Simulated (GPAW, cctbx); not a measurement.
# Structure factors of ScAs by PBE, LDA, revPBE and r²SCAN

ScAs in the cubic space group Fm3̄m; a = 5.482 Å. The same cell was run with PBE, LDA, revPBE and r²SCAN in GPAW, and the bars show how far three structure factors of the conventional cell lie from those by PBE. The geometry is the one relaxed with PBE. Core electrons are frozen as in free atoms, for r²SCAN as in those by PBE.

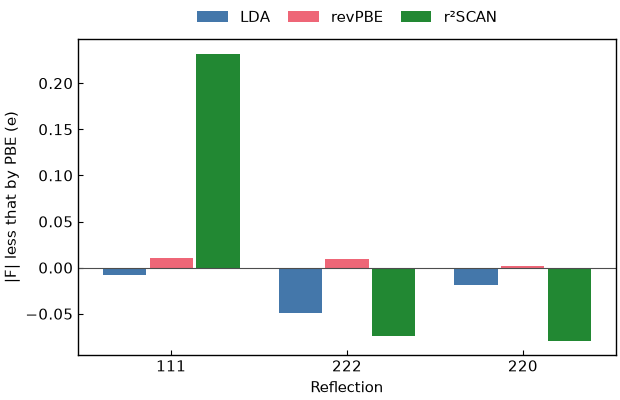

```
functional  F(111) (e)  F(222) (e)  F(220) (e)
       PBE      47.047     136.307     149.847
       LDA      47.039     136.258     149.828
    revPBE      47.058     136.316     149.849
    r²SCAN      47.279     136.233     149.768
```

The largest difference is 0.232 e, by r²SCAN on 111. For comparison, bonding itself changes |F| of 111 by 0.653 e with PBE, so the functional matters on that scale.

Unless a measurement is named, the values are calculated.

Run times and hardware (ScAs), on shared hosts:

| program | run | level | atoms | k-mesh | cutoff | hardware | runs | wall time |
| --- | --- | --- | --- | --- | --- | --- | --- | --- |
| GPAW | SCF and density | PBE | 2 | 7×7×7 | 450 eV | 4 MPI ranks of Arm Neoverse V1 | 1 | 6.5 s |
| cctbx | structure factors | – | – | – | – | 1 thread of Arm Neoverse V1 | 4 | 0.31 to 0.43 s each |
| GPAW | SCF and density | LDA | 2 | 7×7×7 | 450 eV | 4 MPI ranks of Arm Neoverse V1 | 1 | 5.2 s |
| GPAW | SCF and density | revPBE | 2 | 7×7×7 | 450 eV | 4 MPI ranks of Arm Neoverse V1 | 1 | 6.1 s |
| GPAW | SCF and density | r2SCAN | 2 | 7×7×7 | 450 eV | 4 MPI ranks of Arm Neoverse V1 | 1 | 9.7 s |

Each time is that of one step. Some steps read the files of earlier runs, which need not all be listed here.
